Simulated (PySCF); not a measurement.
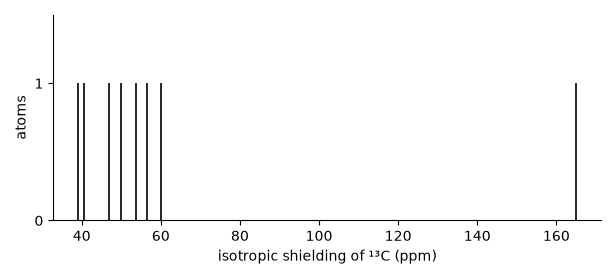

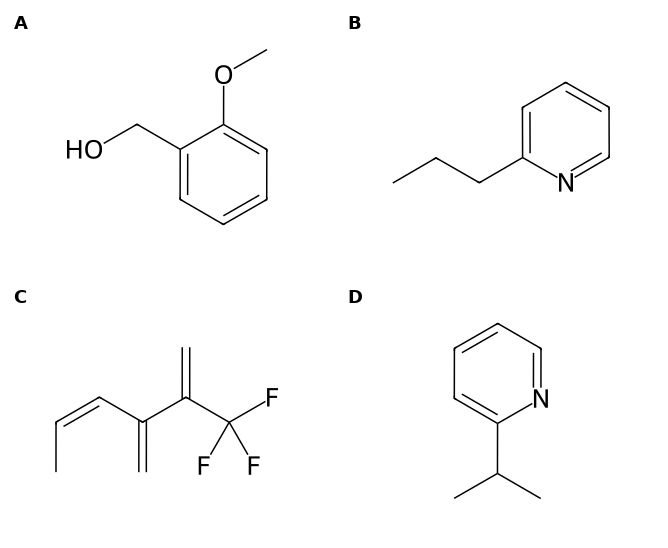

The sticks are computed shieldings of one of the molecules, for one fixed geometry (GFN2-xTB) with near-equal lines merged to their mean. Low shielding means a high chemical shift. Method: GIAO PBE0/pcSseg-1 NMR shielding, non-relativistic, gas phase (PySCF 2.14.0).

Which molecule gives this pattern?

C, `C=C(/C=C\C)C(=C)C(F)(F)F`. Its 8 C atoms give lines at 39.1, 40.6, 46.9, 50.0, 53.8, 56.6, 60.1, 165.0 ppm.

Timing: 4 timed runs behind this (PBE0/pcSseg-1 NMR shielding; inputs of 20 atoms) took 32 to 50 s of wall time each, on one thread (processor not recorded).
